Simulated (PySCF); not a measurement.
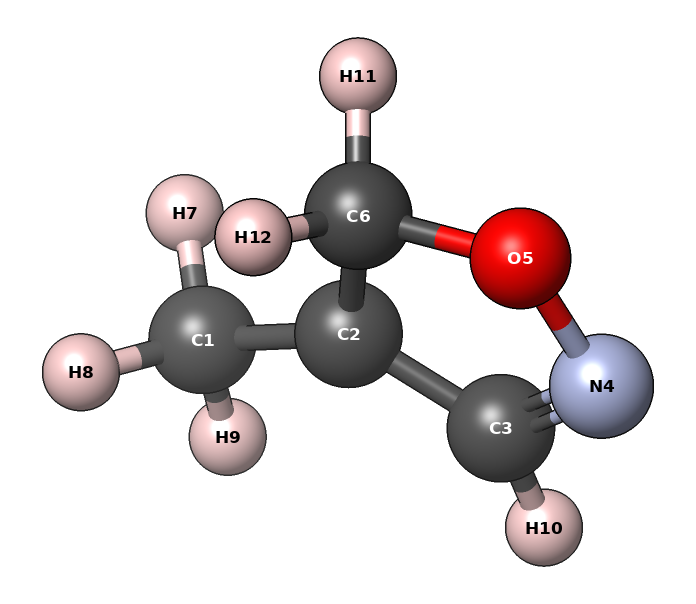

State: neutral, doublet. The computed structure is the end point of a GFN2-xTB optimisation. No frequency run is at hand to confirm it as a minimum. Method: UKS B3LYP, pcH-1 on C H N O, non-relativistic (PySCF 2.14.0). Fermi-contact and spin-dipolar terms alone, no spin-orbit part.

Question. Which nucleus has the largest dipolar (anisotropic) hyperfine coupling?

Answer. 13C at C2: principal values −46.6, −44.9, 91.6 MHz.

List the isotropic and dipolar parts for the nuclei with the largest dipolar parts, one of each equivalent set.

```tsv
atom	isotope	a_iso (MHz)	dipolar part (MHz)
C2	13C	50.8	−46.6, −44.9, 91.6
O5	17O	−16.4	−54.2, 25.2, 29.0
N4	14N	21.3	−25.8, −25.0, 50.8
C3	13C	−40.7	−29.0, 12.3, 16.7
H10	1H	8.5	−5.2, −0.4, 5.6
H7	1H	60.6	−3.0, −2.5, 5.5
H9	1H	1.8	−3.1, −2.3, 5.4
H11	1H	123.4	−3.5, −1.0, 4.5
```

The PySCF run behind this (12 atoms in its input) took 33 s (wall time) on one thread of Arm Neoverse V2, with a peak memory of 0.75 GiB. The host was shared, so the time is rough.
